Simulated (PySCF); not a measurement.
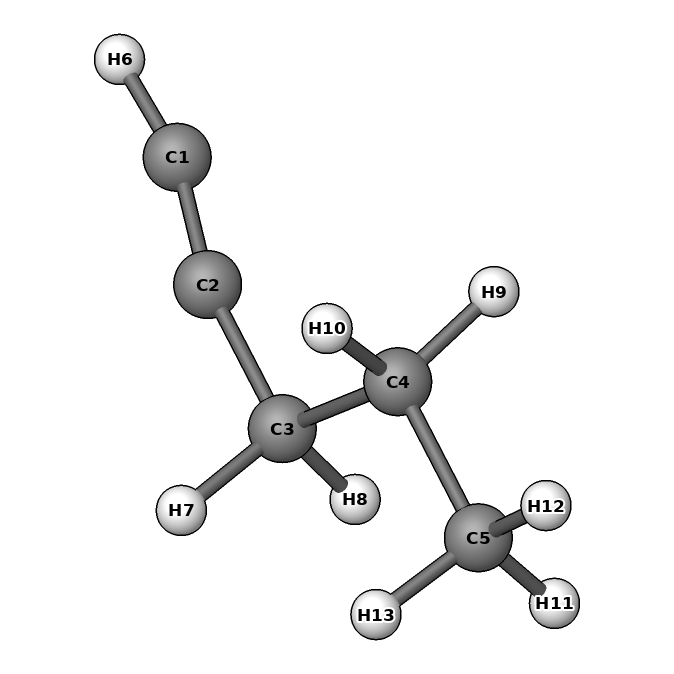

The questions are on isotropic NMR shieldings of the H atoms. Geometry: a frame of a GFN2-xTB molecular-dynamics simulation, not a minimum. Method: GIAO PBE0/pcSseg-1 NMR shielding, non-relativistic, gas phase (PySCF 2.14.0).

Q: Which H atom is the most shielded (lowest chemical shift)?

A: H11 (31.91 ppm).

Q: Which H atom is the least shielded (highest chemical shift)?

A: H7 (28.67 ppm).

Q: How wide is the range of H shifts?

A: 3.24 ppm.

Give the isotropic NMR shieldings of the H atoms atom by atom.

| atom | σ (ppm) |
| --- | --- |
| H6 | 30.05 |
| H7 | 28.67 |
| H8 | 30.08 |
| H9 | 29.69 |
| H10 | 29.59 |
| H11 | 31.91 |
| H12 | 30.50 |
| H13 | 31.05 |

Run time: the PBE0/pcSseg-1 NMR shielding run behind this (13 atoms in its input) took 18 s of wall time on one thread (processor not recorded).
